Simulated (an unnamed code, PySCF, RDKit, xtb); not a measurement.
# Isomers of TiHBr3O, a sample narrowed down, part 2 of 2

Which of a sample of isomers of TiHBr3O is the most stable in the gas at 298.15 K, and what are its properties? The sample is small against all isomers, and the most stable one of this formula need not be in it. One structure proposed beforehand is put among the starts (marked given), to see whether the search confirms or beats it.

xtb, the unnamed code and PySCF; isolated molecules. The steps go on from the part before.

### Step 11. c457ar at MP2/def2-TZVPP

File input.yaml:

```yaml
crystal:
  periodic: [false, false, false]
  atoms:
    - symbol: Br
      position_ang: [1.979250, -1.522593, 0.502383]
    - symbol: Br
      position_ang: [-1.224665, -1.385574, -1.572491]
    - symbol: Br
      position_ang: [1.054439, 1.631382, -1.443283]
    - symbol: O
      position_ang: [-0.646230, 0.433578, 1.136274]
    - symbol: Ti
      position_ang: [0.226558, -0.167717, -0.219448]
    - symbol: H
      position_ang: [-1.347252, 0.946921, 1.550365]
basis:
  gaussian:
    orbitals: def2-TZVPP
correlation:
  method: mp2
  frozen_orbitals: {Ti: 5, H: 0, Br: 9, O: 1}
```

On the command line:

```console
$ dft run input.yaml --threads 2 --pin off --max-ram 6090MiB --events-out events.jsonl --progress --plain --runs-dir runs
```

Output:

```text
Warning: RAYON_NUM_THREADS=2 ignored (pool sized by the plan → 2); use --threads N
Functional definition: HF
  name "HF"
  exchange = exact_x
  correlation = 0
1718 factors; integrals over basis functions are off by at most 4.8e-4 eV
mean field evaluation 1: about -235137.1117 eV, gradient 5.6e1 eV
mean field evaluation 2: about -235137.3190 eV, gradient 5.6e1 eV
mean field evaluation 4: about -235143.7614 eV, gradient 8.0e0 eV
mean field evaluation 8: about -235143.9238 eV, gradient 1.1e0 eV
mean field evaluation 16: about -235143.9310 eV, gradient 1.8e-6 eV
mean field -235143.93102336 eV, -8641.3800788276 hartree, gradient 1.8e-6 eV, S^2 0.000000; 0 other end points of the search recorded, 0 dependent functions left out
33 core orbitals not correlated: weight in the atoms' cores, before any rotation towards them, 1.000 or more for the frozen orbitals, at most 0.000 for the correlated occupied ones
reference -235143.93102336 eV, -8641.3800788276 hartree; 35, 35 occupied and 185, 185 virtual orbitals, 1718 factors
second order -41.18542019 eV of doubles, -0.00000000 eV of singles
Total energy: -235185.11644356 eV, -8642.8936151032 hartree
```

Run time: 13 s. Hardware: 2 threads of Intel Xeon Platinum 8488C (Sapphire Rapids), shared host; peak memory 0.9 GiB.

### Step 12. c508 at CCSD(T)/def2-SVP

File input.yaml:

```yaml
crystal:
  periodic: [false, false, false]
  atoms:
    - symbol: Br
      position_ang: [2.175550, -1.455436, 0.791500]
    - symbol: Br
      position_ang: [-0.837844, -0.935210, -2.016762]
    - symbol: Br
      position_ang: [0.766267, 1.452267, -1.812427]
    - symbol: O
      position_ang: [-0.789331, 0.491038, 1.292637]
    - symbol: Ti
      position_ang: [0.314980, -0.150224, 0.110506]
    - symbol: H
      position_ang: [-1.471782, 0.905800, 1.825331]
basis:
  gaussian:
    orbitals: def2-SVP
magnetization:
  spin_polarized: true
  initial_magnetization: 2
correlation:
  method: ccsd_t
  frozen_orbitals: {Ti: 5, H: 0, Br: 9, O: 1}
scf:
  omitted_lower_state_checks: [cluster_reference]
```

On the command line:

```console
$ dft run input.yaml --threads 2 --pin off --max-ram 6090MiB --events-out events.jsonl --progress --plain --runs-dir runs
```

Output, shortened:

```text
Warning: RAYON_NUM_THREADS=2 ignored (pool sized by the plan → 2); use --threads N
[... 2 set-up lines as earlier in the session ...]
[...]
1440 factors; integrals over basis functions are off by at most 7.9e-4 eV
[...]
mean field -235111.88439340 eV, -8640.2023868983 hartree, gradient 5.5e-6 eV, S^2 2.020226; 10 other end points of the search recorded, 0 dependent functions left out
33 core orbitals not correlated: weight in the atoms' cores, before any rotation towards them, 1.000 or more for the frozen orbitals, at most 0.000 for the correlated occupied ones
reference -235111.88439340 eV, -8640.2023868983 hartree; 36, 34 occupied and 77, 79 virtual orbitals, 1440 factors
second order -30.35193998 eV of doubles, -0.00000000 eV of singles
cycle   1  -29.96485775 eV  change    3.9e-1 eV  update   1.6e-1
[...]
cycle  15  -30.87132393 eV  change   -3.6e-5 eV  update   4.4e-5
perturbative correction -0.90326250 eV, -0.0331942846 hartree
Total energy: -235143.65897983 eV, -8641.3700814121 hartree
Checks for a lower state left out: cluster_reference
```

Wall time 4.7 min (2 threads of Intel Xeon Platinum 8488C (Sapphire Rapids), shared host); peak memory 3.1 GiB.

### Step 13. Free energies and the winner

Energies in kcal/mol from c457ar; G adds the thermal terms to the CCSD(T)/def2-SVP + MP2/def2-TZVPP - MP2/def2-SVP energy. The columns left of the relaxed level are at the tight-binding geometries, except for labels with r, relaxed at the screening level.

| label | SMILES | spin | r2SCAN-D4/def2-SVP | PBE0-D4/def2-SVP | HF/def2-SVP | MP2/def2-SVP | CCSD(T)/def2-SVP + MP2/def2-TZVPP - MP2/def2-SVP | G | share at equilibrium | T1 |
| --- | --- | --- | --- | --- | --- | --- | --- | --- | --- | --- |
| c457ar | [OH][Ti]([Br])([Br])[Br] ‡ | singlet | 0.0 | 0.0 | 0.0 | 0.0 | 0.0 | 0.0 | 100.0 % | 0.017 |
| c508 | [OH][Ti]([Br])([Br])[Br] ‡ | triplet | 68.9 | 47.3 | 3.2 | 64.7 | 55.7 | 53.4 | < 0.1 % | 0.015 |

‡ marks the bonded skeleton alone, with all bonds drawn single: no Lewis structure was assigned that passes a check against the bond lengths.

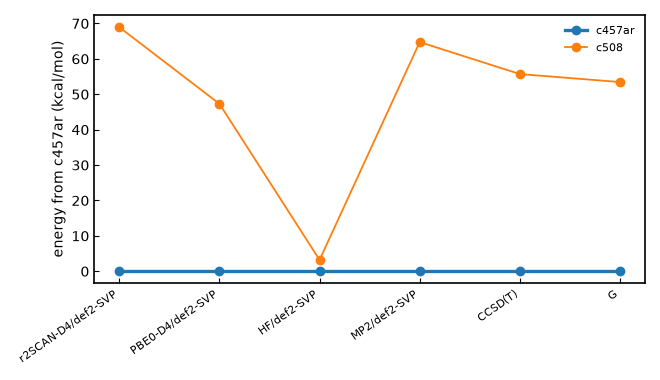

The finalists at each level, measured from c457ar.

Lowest found: c457ar, `[OH][Ti]([Br])([Br])[Br]` ‡, a singlet. Bond lengths: Br1–Ti5 2.330 Å, Br2–Ti5 2.328 Å, Br3–Ti5 2.328 Å, O4–Ti5 1.721 Å, O4–H6 0.963 Å. Angles: Br1–Ti5–Br2 110.2°, Br1–Ti5–Br3 110.2°, Br1–Ti5–O4 109.9°, Br2–Ti5–Br3 108.7°, Br2–Ti5–O4 108.9°, Br3–Ti5–O4 108.9°, Ti5–O4–H6 153.5°.

```xyz
6

Br    1.9792   -1.5226    0.5024
Br   -1.2247   -1.3856   -1.5725
Br    1.0544    1.6314   -1.4433
O    -0.6462    0.4336    1.1363
Ti    0.2266   -0.1677   -0.2194
H    -1.3473    0.9469    1.5504
```

‡ marks the bonded skeleton alone, with all bonds drawn single: no Lewis structure was assigned that passes a check against the bond lengths.

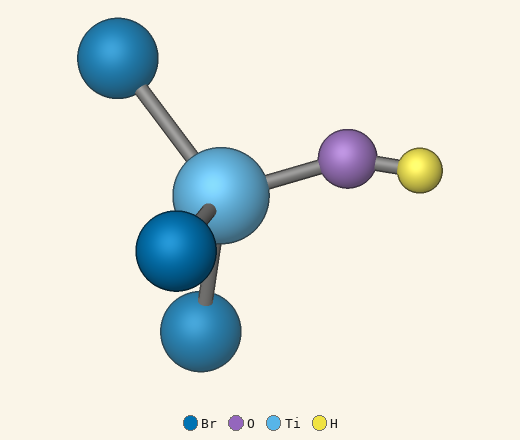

The lowest structure found, seen from a chosen angle (bromine blue, oxygen purple, titanium blue, hydrogen yellow).

### Step 14. Density, orbitals and dipole (PBE0/def2-SVPD)

File input.yaml:

```yaml
crystal:
  periodic: [false, false, false]
  atoms:
    - {symbol: Br, position_ang: [1.979250, -1.522593, 0.502383]}
    - {symbol: Br, position_ang: [-1.224665, -1.385574, -1.572491]}
    - {symbol: Br, position_ang: [1.054439, 1.631382, -1.443283]}
    - {symbol: O, position_ang: [-0.646230, 0.433578, 1.136274]}
    - {symbol: Ti, position_ang: [0.226558, -0.167717, -0.219448]}
    - {symbol: H, position_ang: [-1.347252, 0.946921, 1.550365]}
basis:
  gaussian: {orbitals: def2-SVPD}
hamiltonian: {xc: {name: PBE0}}
output: {forces: true, orbitals: {seedname: orbitals}}
```

On the command line:

```console
$ dft run input.yaml --threads 2 --pin off --max-ram 6090MiB --events-out events.jsonl --progress --plain --runs-dir runs
```

Output, shortened:

```text
Warning: RAYON_NUM_THREADS=2 ignored (pool sized by the plan → 2); use --threads N
[... 2 set-up lines as earlier in the session ...]
[...]
1837 factors; integrals over basis functions are off by at most 8.3e-4 eV
[...]
mean field -235263.06169403 eV, -8645.7580502247 hartree, gradient 8.3e-5 eV, S^2 0.000000; 0 other end points of the search recorded, 0 dependent functions left out
[...]
reference -235263.06174554 eV, -8645.7580521180 hartree; 68, 68 occupied and 120, 120 virtual orbitals, 1837 factors
Total energy: -235263.06174554 eV, -8645.7580521180 hartree
Atom 0 at     1.979250    -1.522593     0.502383 Å, force     0.066392    -0.051600     0.032566 eV/Å
Atom 1 at    -1.224665    -1.385574    -1.572491 Å, force    -0.052534    -0.046737    -0.048421 eV/Å
Atom 2 at     1.054439     1.631382    -1.443283 Å, force     0.032386     0.065748    -0.043492 eV/Å
Atom 3 at    -0.646230     0.433578     1.136274 Å, force    -0.376332     0.268467     0.385429 eV/Å
Atom 4 at     0.226558    -0.167717    -0.219448 Å, force     0.193892    -0.134015    -0.290964 eV/Å
Atom 5 at    -1.347252     0.946921     1.550365 Å, force     0.136197    -0.101863    -0.035117 eV/Å
Dipole moment:    -0.355337     0.255015     0.326761 e Å
```

Wall time 9 s (2 threads of Intel Xeon Platinum 8488C (Sapphire Rapids), shared host); peak memory 0.78 GiB.

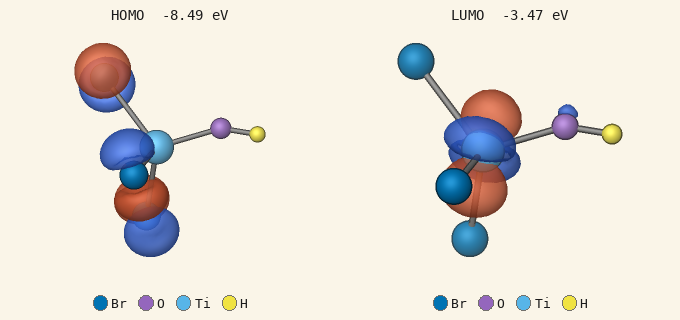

Frontier orbitals of this run, surfaces at ±0.2 Å^-3/2.

### Step 15. Electronic excitations (TD-CAM-B3LYP/def2-SVPD)

An in-house driver calls PySCF's response routines at TD-CAM-B3LYP/def2-SVPD; it has no typed input.

Output:

```text
coarse grid: 37104 points
cycle   1  E = -8647.0122108366  dE = -2.706e+00  |g| = 1.045e+00  |ddm| = 3.277e+00
cycle   2  E = -8639.3980303142  dE =  7.614e+00  |g| = 6.885e+00  |ddm| = 4.157e+00
cycle   3  E = -8647.1695963481  dE = -7.772e+00  |g| = 8.364e-01  |ddm| = 2.916e+00
cycle   4  E = -8647.2924978407  dE = -1.229e-01  |g| = 2.210e-01  |ddm| = 4.289e-01
cycle   5  E = -8647.3037734962  dE = -1.128e-02  |g| = 7.679e-02  |ddm| = 2.169e-01
cycle   6  E = -8647.3047946978  dE = -1.021e-03  |g| = 2.497e-02  |ddm| = 6.624e-02
cycle   7  E = -8647.3049474927  dE = -1.528e-04  |g| = 3.372e-03  |ddm| = 2.679e-02
cycle   8  E = -8647.3049509970  dE = -3.504e-06  |g| = 1.021e-03  |ddm| = 4.142e-03
final grid: 69056 points
cycle   9  E = -8647.3048755077  dE =  2.563e-07  |g| = 2.169e-03  |ddm| = 3.373e-03
cycle  10  E = -8647.3048682304  dE =  7.277e-06  |g| = 5.868e-03  |ddm| = 7.099e-03
cycle  11  E = -8647.3048767893  dE = -8.559e-06  |g| = 1.871e-04  |ddm| = 5.265e-03
cycle  12  E = -8647.3048768074  dE = -1.807e-08  |g| = 1.019e-04  |ddm| = 3.235e-04
cycle  13  E = -8647.3048768174  dE = -1.008e-08  |g| = 6.645e-05  |ddm| = 3.370e-04
cycle  14  E = -8647.3048768189  dE = -1.493e-09  |g| = 1.342e-05  |ddm| = 9.589e-05
cycle  15  E = -8647.3048768190  dE = -7.458e-11  |g| = 3.510e-06  |ddm| = 2.120e-05
converged SCF energy = -8647.3048768190

Static polarisability (au): isotropic 109.039, principal 90.500 117.787 118.832

Singlet excitations
state   eV       nm        f      main configurations
  1   3.8280    323.9   0.00596   H->L 0.69, H-1->L 0.26
  2   3.9005    317.9   0.00502   H->L+1 0.63, H-2->L 0.23, H-1->L+1 0.12
  3   3.9240    316.0   0.00249   H-2->L+1 0.51, H-1->L 0.42
  4   4.0839    303.6   0.00578   H-2->L 0.62, H-1->L+1 0.29
  5   4.0943    302.8   0.02790   H-2->L+1 0.41, H-1->L 0.26, H->L 0.19
  6   4.1418    299.3   0.02934   H-1->L+1 0.53, H->L+1 0.24, H-2->L 0.08
  7   4.4624    277.8   0.00090   H->L+2 0.86
  8   4.5908    270.1   0.00087   H->L+3 0.55, H-3->L 0.28

Triplet excitations (Tamm-Dancoff, eV): 3.5186 3.5775 3.7689
```

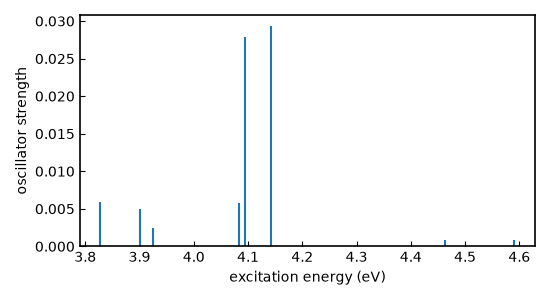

Vertical excitations as sticks.

The roots found:

| excited state | energy (eV) | strength |
| --- | --- | --- |
| 1 | 3.828 | 0.0060 |
| 2 | 3.901 | 0.0050 |
| 3 | 3.924 | 0.0025 |
| 4 | 4.084 | 0.0058 |
| 5 | 4.094 | 0.0279 |
| 6 | 4.142 | 0.0293 |
| 7 | 4.462 | 0.0009 |
| 8 | 4.591 | 0.0009 |

### Step 16. NMR shieldings (GIAO PBE0/pcSseg-1)

An in-house driver calls PySCF's response routines at GIAO PBE0/pcSseg-1; it has no typed input.

Output:

```text
coarse grid: 37104 points
cycle   1  E = -8645.6682751000  dE = -3.120e+00  |g| = 1.552e+00  |ddm| = 3.129e+00
cycle   2  E = -8635.9120630576  dE =  9.756e+00  |g| = 8.113e+00  |ddm| = 3.179e+00
cycle   3  E = -8645.8650508330  dE = -9.953e+00  |g| = 6.635e-01  |ddm| = 2.844e+00
cycle   4  E = -8645.8047549301  dE =  6.030e-02  |g| = 7.208e-01  |ddm| = 6.697e-01
cycle   5  E = -8645.9120874147  dE = -1.073e-01  |g| = 7.953e-02  |ddm| = 5.324e-01
cycle   6  E = -8645.9137551195  dE = -1.668e-03  |g| = 2.303e-02  |ddm| = 9.184e-02
cycle   7  E = -8645.9138654022  dE = -1.103e-04  |g| = 6.038e-03  |ddm| = 1.636e-02
cycle   8  E = -8645.9138751010  dE = -9.699e-06  |g| = 8.017e-04  |ddm| = 6.018e-03
final grid: 69056 points
cycle   9  E = -8645.9138252426  dE =  5.286e-07  |g| = 2.017e-03  |ddm| = 2.026e-03
cycle  10  E = -8645.9138151762  dE =  1.007e-05  |g| = 7.254e-03  |ddm| = 5.298e-03
cycle  11  E = -8645.9138259806  dE = -1.080e-05  |g| = 7.130e-04  |ddm| = 4.432e-03
cycle  12  E = -8645.9138260810  dE = -1.004e-07  |g| = 1.542e-04  |ddm| = 5.851e-04
cycle  13  E = -8645.9138260866  dE = -5.644e-09  |g| = 1.186e-05  |ddm| = 1.250e-04
cycle  14  E = -8645.9138260867  dE = -5.457e-11  |g| = 9.180e-06  |ddm| = 2.637e-05
converged SCF energy = -8645.9138260867

GIAO shielding tensors (ppm)
atom      isotropic    diamagn.    paramagn.     s11        s22        s33       span
  0 Br     903.882    3123.779   -2219.897   -512.052    527.429   2696.270   3208.322
  1 Br     934.066    3123.930   -2189.864   -422.224    487.130   2737.292   3159.516
  2 Br     933.977    3123.935   -2189.958   -421.671    486.059   2737.541   3159.211
  3 O      -63.577     395.993    -459.570   -317.050   -157.910    284.228    601.278
  4 Ti    -935.956    1602.213   -2538.169  -1472.412   -681.719   -653.736    818.677
  5 H       24.515      29.848      -5.333     18.940     23.794     30.811     11.871
```

Isotropic shieldings (absolute, not shifts; non-relativistic, which misses 10 ppm and more beside bromine and heavier atoms):

| atoms | shielding (ppm) |
| --- | --- |
| Br1 | 903.9 |
| Br2 | 934.1 |
| Br3 | 934.0 |
| O4 | -63.6 |
| Ti5 | -936.0 |
| H6 | 24.51 |

### Step 17. The cation at the same geometry (PBE0/def2-SVPD)

Changes to input.yaml since step 14:

```diff
@@ -10,4 +10,9 @@
 basis:
-  gaussian: {orbitals: def2-SVPD}
-hamiltonian: {xc: {name: PBE0}}
-output: {forces: true, orbitals: {seedname: orbitals}}
+  gaussian:
+    orbitals: def2-SVPD
+total_charge: 1
+magnetization:
+  spin_polarized: true
+  initial_magnetization: 1
+hamiltonian:
+  xc: pbe0
```

On the command line:

```console
$ dft run input.yaml --threads 2 --pin off --max-ram 6090MiB --events-out events.jsonl --progress --plain --runs-dir runs
```

Output, shortened:

```text
Warning: RAYON_NUM_THREADS=2 ignored (pool sized by the plan → 2); use --threads N
[... 2 set-up lines as earlier in the session ...]
[...]
1837 factors; integrals over basis functions are off by at most 8.3e-4 eV
[...]
mean field -235252.78319253 eV, -8645.3803222616 hartree, gradient 1.5e-5 eV, S^2 0.779592; 8 other end points of the search recorded, 0 dependent functions left out
reference -235252.78326675 eV, -8645.3803249894 hartree; 68, 67 occupied and 120, 121 virtual orbitals, 1837 factors
Total energy: -235252.78326675 eV, -8645.3803249894 hartree
```

Wall time 46 s (2 threads of Intel Xeon Platinum 8488C (Sapphire Rapids), shared host); peak memory 1.3 GiB.

Difference from the parent: 10.28 eV.

### Step 18. The anion at the same geometry (PBE0/def2-SVPD)

Changes to input.yaml since step 17:

```diff
@@ -12,3 +12,4 @@
     orbitals: def2-SVPD
-total_charge: 1
+hamiltonian:
+  xc: {name: PBE0}
 magnetization:
@@ -16,3 +17,4 @@
   initial_magnetization: 1
-hamiltonian:
-  xc: pbe0
+total_charge: -1
+scf:
+  lower_state_search: off
```

On the command line:

```console
$ dft run input.yaml --threads 2 --pin off --max-ram 6090MiB --events-out events.jsonl --progress --plain --runs-dir runs
```

Output, shortened:

```text
Warning: RAYON_NUM_THREADS=2 ignored (pool sized by the plan → 2); use --threads N
[... 2 set-up lines as earlier in the session ...]
[...]
1837 factors; integrals over basis functions are off by at most 8.3e-4 eV
[...]
mean field -235265.25292831 eV, -8645.8385765993 hartree, gradient 5.4e-6 eV, S^2 0.753350; 0 other end points of the search recorded, 0 dependent functions left out
reference -235265.25296790 eV, -8645.8385780543 hartree; 69, 68 occupied and 119, 120 virtual orbitals, 1837 factors
Total energy: -235265.25296790 eV, -8645.8385780543 hartree
Checks for a lower state left out: stability, starts, cluster_reference, orbital_swaps, neighbouring_geometries, increment
```

It took 17 s on 2 threads of Intel Xeon Platinum 8488C (Sapphire Rapids), shared host; peak memory 1.2 GiB.

Parent less the species with the added electron: 2.19 eV.

### Step 19. The triplet at the same geometry (PBE0/def2-SVPD)

File input.yaml:

```yaml
crystal:
  periodic: [false, false, false]
  atoms:
    - symbol: Br
      position_ang: [1.979250, -1.522593, 0.502383]
    - symbol: Br
      position_ang: [-1.224665, -1.385574, -1.572491]
    - symbol: Br
      position_ang: [1.054439, 1.631382, -1.443283]
    - symbol: O
      position_ang: [-0.646230, 0.433578, 1.136274]
    - symbol: Ti
      position_ang: [0.226558, -0.167717, -0.219448]
    - symbol: H
      position_ang: [-1.347252, 0.946921, 1.550365]
basis:
  gaussian:
    orbitals: def2-SVPD
magnetization:
  spin_polarized: true
  initial_magnetization: 2
hamiltonian:
  xc: pbe0
```

On the command line:

```console
$ dft run input.yaml --threads 2 --pin off --max-ram 6090MiB --events-out events.jsonl --progress --plain --runs-dir runs
```

Output, shortened:

```text
Warning: RAYON_NUM_THREADS=2 ignored (pool sized by the plan → 2); use --threads N
[... 2 set-up lines as earlier in the session ...]
[...]
1837 factors; integrals over basis functions are off by at most 8.3e-4 eV
[...]
mean field -235259.95711835 eV, -8645.6439591729 hartree, gradient 2.2e-6 eV, S^2 2.007271; 8 other end points of the search recorded, 0 dependent functions left out
reference -235259.95716766 eV, -8645.6439609850 hartree; 69, 67 occupied and 119, 121 virtual orbitals, 1837 factors
Total energy: -235259.95716766 eV, -8645.6439609850 hartree
```

Run time: 67 s. Hardware: 2 threads of Intel Xeon Platinum 8488C (Sapphire Rapids), shared host; peak memory 1.4 GiB.

It lies 3.10 eV above the singlet.

### Step 20. Outcome

The summary covers parts 1 to 2.

| quantity | value |
| --- | --- |
| lowest structure found | [OH][Ti]([Br])([Br])[Br] ‡, singlet |
| next finalist | [OH][Ti]([Br])([Br])[Br] ‡, triplet, 53.4 kcal/mol higher in G |
| share at equilibrium, among the finalists | 100.0 % |
| funnel | 8 starts, 2 minima at GFN2-xTB from these starts (3 with those found later), 2 screening runs, 1 rescued, 3 relaxed, 2 ranked |
| dipole moment (PBE0/def2-SVPD) | 2.62 D |
| HOMO energy (PBE0/def2-SVPD) | -8.49 eV |
| LUMO energy (PBE0/def2-SVPD) | -3.47 eV |
| HOMO–LUMO gap (PBE0/def2-SVPD) | 5.02 eV |
| lowest excitation (TD-CAM-B3LYP/def2-SVPD) | 3.83 eV (f = 0.006) |
| strongest of the states computed, same level | 4.14 eV (f = 0.029) |
| lowest triplet excitation, same level, Tamm-Dancoff | 3.52 eV |
| vertical ionisation energy | 10.28 eV |
| vertical electron affinity | 2.19 eV |
| vertical triplet less singlet | +3.10 eV |

In words: `[OH][Ti]([Br])([Br])[Br]` ‡ comes out lowest. The margin of 53.4 kcal/mol over the next finalist is beyond the usual error of the last level; it says nothing of structures that weren't ranked. All structures in one piece share one bonding pattern, so no isomers were compared. The structure proposed beforehand is the winner, but it had no rival of another bonding pattern. Lowest found is not proven lowest: the search is finite, and each finalist counts with one conformer. Only 1 drawn pattern was tried, so whole families of isomers are missing, and the result ranks this sample alone. The lowest isomer need not be the one that is made and kept in a bottle, which depends on barriers.

‡ marks the bonded skeleton alone, with all bonds drawn single: no Lewis structure was assigned that passes a check against the bond lengths.
